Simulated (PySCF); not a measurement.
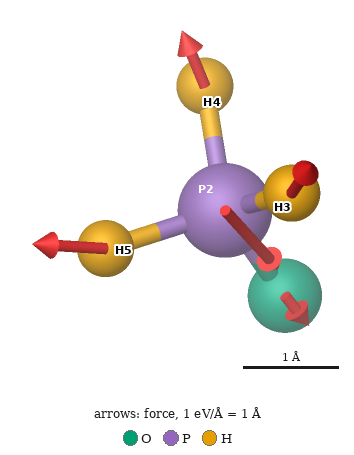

Starting geometry of PH$_{3}$O with the computed forces as red arrows. The picture is a ball-and-stick view, seen from a free direction.

The start comes from GFN2-xTB. Its atoms were then displaced at random by about 0.01 Å.

All numbers below come from PBE0-D3(BJ)/def2-SVP geometry optimisation, gas phase (PySCF 2.14.0, density-fitted response routines). 

What follows when this structure is relaxed?

It isn't relaxed: the largest force vector, on the P atom, is 1.48 eV/Å. The final displacements follow the starting forces only in part (cosine between the two patterns 0.79). The O atom moves most after the best rigid fit: 0.049 Å. By element the largest moves are O 0.049 Å, P 0.045 Å, H 0.041 Å. Near-neighbour distances that change, for instance: H–P 1.393 → 1.427 Å. Bond angles that change, for instance: O–P–H 113.7° → 117.6°, H–P–H 103.8° → 100.1°, O–P–H 115.0° → 117.8°. After 3 geometry steps the energy has fallen by 7.16 kJ/mol. The run took 2.2 s on 1 thread of Arm Neoverse V1, with other jobs on the host.
